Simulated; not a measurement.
InH$_{3}$Cl$_{2}$O: nudged elastic band (part 2 of 2)

InH$_{3}$Cl$_{2}$O; RKS PBE/def2-SVP. One setting was made poor on purpose. It belongs to a series of runs on one base structure; here: band between the two ends.

Geometry of the input (Å):
```
In 0.9351  -1.7738  1.1812
O  1.1759  -0.1602  -0.6890
Cl -1.4488  1.4708  -0.6766
Cl -1.0140  -0.3119  2.0460
H  0.4162  0.4800  -0.7860
H  -1.3980  0.7904  0.5166
H  1.3337  -0.4952  -1.5920
```

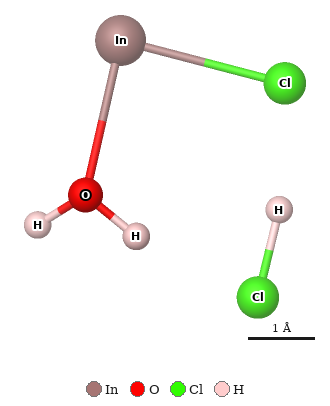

**Figure 1.** The starting structure (ball-and-stick view, seen on its broad side). Sticks mark near contacts.

Output, continued
```
NEB iter  49: max|band force component| = 8.432e-2 eV/Å  barrier→ = 0.0477 eV  barrier← = 0.0601 eV  CI = image 3  Δτ_max = 0.0018 Å  (124 SCF iters)
NEB iter  50: max|band force component| = 8.322e-2 eV/Å  barrier→ = 0.0476 eV  barrier← = 0.0601 eV  CI = image 3  Δτ_max = 0.0023 Å  (129 SCF iters)
NEB iter  51: max|band force component| = 8.139e-2 eV/Å  barrier→ = 0.0476 eV  barrier← = 0.0600 eV  CI = image 3  Δτ_max = 0.0029 Å  (132 SCF iters)
NEB iter  52: max|band force component| = 7.856e-2 eV/Å  barrier→ = 0.0475 eV  barrier← = 0.0599 eV  CI = image 3  Δτ_max = 0.0035 Å  (132 SCF iters)
NEB iter  53: max|band force component| = 7.449e-2 eV/Å  barrier→ = 0.0474 eV  barrier← = 0.0598 eV  CI = image 3  Δτ_max = 0.0045 Å  (133 SCF iters)
NEB iter  54: max|band force component| = 6.833e-2 eV/Å  barrier→ = 0.0473 eV  barrier← = 0.0597 eV  CI = image 3  Δτ_max = 0.0057 Å  (145 SCF iters)
NEB iter  55: max|band force component| = 5.945e-2 eV/Å  barrier→ = 0.0472 eV  barrier← = 0.0596 eV  CI = image 3  Δτ_max = 0.0072 Å  (155 SCF iters)
the calculation of the forces begins
reference -32296.09571074 eV, -1186.8596262898 hartree; 33, 33 occupied and 58, 58 virtual orbitals, 1023 factors
1023 factors; their error is unknown
mean field evaluation 2592: about -32296.0400 eV, gradient 1.3e-3 eV
mean field -32296.04001588 eV, -1186.8575795414 hartree, gradient 9.7e-6 eV, S^2 0.000000; 1 other end points of the search recorded, 0 dependent functions left out
the calculation of the forces begins
reference -32296.04005335 eV, -1186.8575809183 hartree; 33, 33 occupied and 58, 58 virtual orbitals, 1023 factors
NEB iter  56: max|band force component| = 4.751e-2 eV/Å  barrier→ = 0.0470 eV  barrier← = 0.0594 eV  CI = image 3  Δτ_max = 0.0000 Å  (337 SCF iters)
```

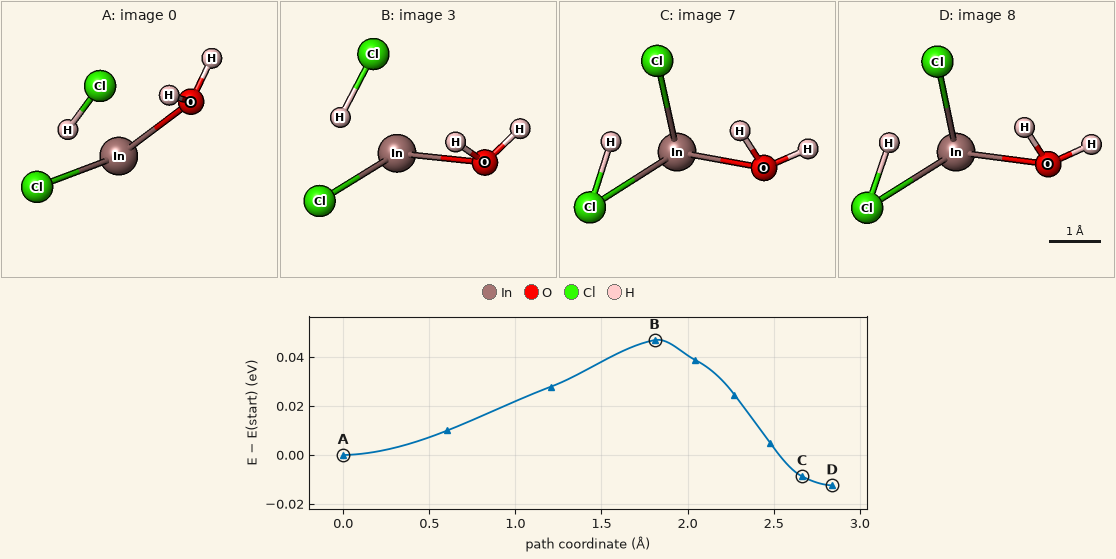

**Figure 2.** Images of the last band (counted from 0; ball-and-stick, seen at a tilt) above the energy along the path; the line is a cubic interpolation that uses the forces. The highest image is number 3, 0.047 eV above the start and 0.059 eV above the end (the climbing image); the end lies 0.012 eV below the start. The path is 2.84 Å long. The band converged in 56 iterations.

```
Total energy: -32296.04005335 eV, -1186.8575809183 hartree
Atom 0 at    -0.001331    -1.823519     0.592405 Å, force     0.007758     0.006362     0.003567 eV/Å
Atom 1 at     1.396074    -0.042508    -0.592880 Å, force    -0.003856     0.012375     0.001127 eV/Å
Atom 2 at    -1.701996     0.598932    -0.728381 Å, force     0.015615     0.009894     0.003621 eV/Å
Atom 3 at    -0.506674     0.230005     2.183666 Å, force    -0.018978    -0.009701     0.011552 eV/Å
Atom 4 at     0.685852     0.640775    -0.549937 Å, force    -0.012158    -0.006017    -0.024300 eV/Å
Atom 5 at    -1.330750     0.619076     0.646966 Å, force     0.004171    -0.000630     0.009843 eV/Å
Atom 6 at     1.458826    -0.222662    -1.551737 Å, force     0.007448    -0.012282    -0.005411 eV/Å
Dipole moment:     0.362670    -0.383757    -0.539494 e Å
this run last wrote the band of iteration 56 to [file]
```

The last band as extended XYZ (Å, eV, eV/Å)
```
7
Properties=species:S:1:pos:R:3:forces:R:3 image=0 energy=-32296.08700
In    0.9351   -1.7738    1.1812   -0.0005   0.0013   0.0005
O     1.1759   -0.1602   -0.6890    0.0140  -0.0089   0.0003
Cl   -1.4488    1.4708   -0.6766    0.0005  -0.0025   0.0076
Cl   -1.0140   -0.3119    2.0460    0.0016  -0.0049   0.0033
H     0.4162    0.4800   -0.7860   -0.0108   0.0062  -0.0054
H    -1.3980    0.7904    0.5166   -0.0031   0.0079  -0.0099
H     1.3337   -0.4952   -1.5920   -0.0018   0.0009   0.0035
7
Properties=species:S:1:pos:R:3:forces:R:3 image=1 energy=-32296.07697
In    0.6325   -1.8984    0.9867    0.0148   0.0036   0.0094
O     1.2297   -0.1054   -0.6361    0.0059  -0.0089  -0.0157
Cl   -1.5656    1.2232   -0.7466    0.0035   0.0130   0.0034
Cl   -0.8081   -0.0980    2.1551   -0.0121  -0.0101  -0.0001
H     0.4502    0.5059   -0.7472   -0.0062   0.0025  -0.0070
H    -1.3858    0.7556    0.5351   -0.0023   0.0024   0.0007
H     1.4471   -0.3827   -1.5470   -0.0035  -0.0026   0.0094
7
Properties=species:S:1:pos:R:3:forces:R:3 image=2 energy=-32296.05900
In    0.2881   -1.8856    0.7796    0.0128   0.0078   0.0085
O     1.3054   -0.0431   -0.5977    0.0056  -0.0001  -0.0133
Cl   -1.6439    0.9160   -0.7540    0.0059   0.0107   0.0052
Cl   -0.6393    0.0743    2.2105   -0.0198  -0.0123   0.0085
H     0.5149    0.5485   -0.7112   -0.0016   0.0036  -0.0151
H    -1.3569    0.6877    0.5863   -0.0027   0.0009   0.0050
H     1.5318   -0.2977   -1.5134   -0.0002  -0.0106   0.0012
7
Properties=species:S:1:pos:R:3:forces:R:3 image=3 energy=-32296.04002
In   -0.0013   -1.8235    0.5924    0.0078   0.0064   0.0036
O     1.3961   -0.0425   -0.5929   -0.0039   0.0124   0.0011
Cl   -1.7020    0.5989   -0.7284    0.0156   0.0099   0.0036
Cl   -0.5067    0.2300    2.1837   -0.0190  -0.0097   0.0116
H     0.6859    0.6408   -0.5499   -0.0122  -0.0060  -0.0243
H    -1.3308    0.6191    0.6470    0.0042  -0.0006   0.0098
H     1.4588   -0.2227   -1.5517    0.0074  -0.0123  -0.0054
7
Properties=species:S:1:pos:R:3:forces:R:3 image=4 energy=-32296.04811
In   -0.0660   -1.7899    0.5365    0.0048   0.0115  -0.0017
O     1.3749   -0.0304   -0.6272   -0.0117   0.0228   0.0119
Cl   -1.6737    0.5769   -0.6597    0.0156   0.0084   0.0106
Cl   -0.5102    0.2663    2.2192   -0.0229  -0.0061   0.0139
H     0.6159    0.6036   -0.6719   -0.0066  -0.0129  -0.0291
H    -1.2600    0.6286    0.7706    0.0010  -0.0038   0.0153
H     1.5192   -0.2550   -1.5673    0.0199  -0.0199  -0.0209
7
Properties=species:S:1:pos:R:3:forces:R:3 image=5 energy=-32296.06230
In   -0.1179   -1.7675    0.4534   -0.0199   0.0214  -0.0338
O     1.3786    0.0000   -0.6133    0.0082   0.0119  -0.0144
Cl   -1.6446    0.4808   -0.6822    0.0293  -0.0268   0.0038
Cl   -0.5787    0.3226    2.2294   -0.0381   0.0226   0.0119
H     0.5820    0.5815   -0.7290   -0.0153  -0.0103  -0.0306
H    -1.2288    0.6164    0.8757    0.0158  -0.0086   0.0632
H     1.6095   -0.2337   -1.5340    0.0199  -0.0101  -0.0001
7
Properties=species:S:1:pos:R:3:forces:R:3 image=6 energy=-32296.08208
In   -0.1784   -1.7705    0.3660   -0.0195   0.0251  -0.0371
O     1.3725    0.0150   -0.5855    0.0106   0.0064  -0.0182
Cl   -1.6300    0.3927   -0.7352    0.0232  -0.0364  -0.0057
Cl   -0.6049    0.3769    2.2401   -0.0378   0.0218   0.0301
H     0.5543    0.5546   -0.7594    0.0004  -0.0052  -0.0317
H    -1.2040    0.6294    0.9588    0.0040  -0.0002   0.0693
H     1.6905   -0.1980   -1.4847    0.0191  -0.0115  -0.0067
7
Properties=species:S:1:pos:R:3:forces:R:3 image=7 energy=-32296.09567
In   -0.2116   -1.7602    0.3163   -0.0019   0.0077  -0.0026
O     1.3754    0.0159   -0.6017    0.0116  -0.0011  -0.0151
Cl   -1.6155    0.3478   -0.7607    0.0039  -0.0045   0.0033
Cl   -0.6544    0.4122    2.3009   -0.0180   0.0026   0.0164
H     0.5516    0.5266   -0.8319    0.0080   0.0034  -0.0145
H    -1.2081    0.6590    1.0493   -0.0103  -0.0012   0.0193
H     1.7626   -0.2012   -1.4720    0.0068  -0.0069  -0.0068
7
Properties=species:S:1:pos:R:3:forces:R:3 image=8 energy=-32296.09941
In   -0.1957   -1.7262    0.3350   -0.0031  -0.0125  -0.0100
O     1.4065    0.0073   -0.6444    0.0193   0.0041   0.0135
Cl   -1.5853    0.3671   -0.7577    0.0092  -0.0026   0.0224
Cl   -0.7564    0.4039    2.3614   -0.0103   0.0086  -0.0155
H     0.5887    0.5226   -0.8847    0.0119  -0.0112  -0.0237
H    -1.2558    0.6635    1.0959   -0.0022   0.0028   0.0091
H     1.7981   -0.2380   -1.5054   -0.0247   0.0109   0.0042
```

Summary

- outcome: converged
- highest image above the start: 0.047 eV
- highest image above the end: 0.059 eV
- hardware: 2 threads of Intel Xeon (Granite Rapids), 176 GiB of memory available, shared host
- wall time: 4.7 min (CPU time 8.9 min)
- peak memory: 0.14 GiB

A deliberately poor setting: step length. Whether the highest image is a saddle point, and of what order, was not checked.
